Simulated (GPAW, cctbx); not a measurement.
# CsPbCl₃: does the functional change the density? PBE, LDA and revPBE

CsPbCl₃, cubic, space group Pm3̄m (No. 221), with a = 5.704 Å. The same cell was run with PBE, LDA and revPBE in GPAW, and the bars show how far three structure factors of the conventional cell lie from those by PBE. The cell and the atoms were relaxed with PBE first. Core electrons are frozen as in free atoms.

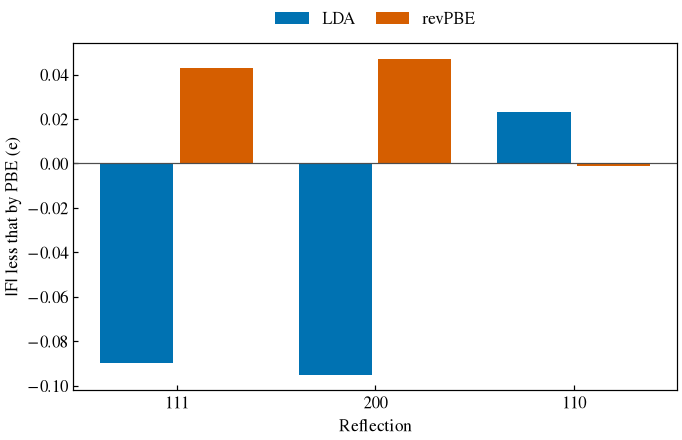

| functional | F(111) (e) | F(200) (e) | F(110) (e) |
| --- | --- | --- | --- |
| PBE | 14.929 | 155.821 | 109.958 |
| LDA | 14.839 | 155.726 | 109.981 |
| revPBE | 14.972 | 155.868 | 109.957 |

The largest difference is −0.095 e, by LDA on 200. For comparison, bonding itself changes |F| of 200 by 0.406 e with PBE, so the choice of functional is a small correction to it.

Unless a measurement is named, the values are calculated.

Wall times of the underlying runs (CsPbCl3), on shared hosts:

| program | run | level | atoms | k-mesh | cutoff | hardware | runs | wall time |
| --- | --- | --- | --- | --- | --- | --- | --- | --- |
| GPAW | SCF and density | PBE | 5 | 4×4×4 | 450 eV | 4 MPI ranks of Arm Neoverse V2 | 1 | 7.4 s |
| cctbx | structure factors | – | – | – | – | 1 thread of Arm Neoverse V2 | 3 | 0.25 to 0.28 s each |
| GPAW | SCF and density | LDA | 5 | 4×4×4 | 450 eV | 4 MPI ranks of Arm Neoverse V2 | 1 | 6.9 s |
| GPAW | SCF and density | revPBE | 5 | 4×4×4 | 450 eV | 4 MPI ranks of Arm Neoverse V2 | 1 | 7.8 s |

Each time is that of one step. Some steps read the files of earlier runs, which need not all be listed here.
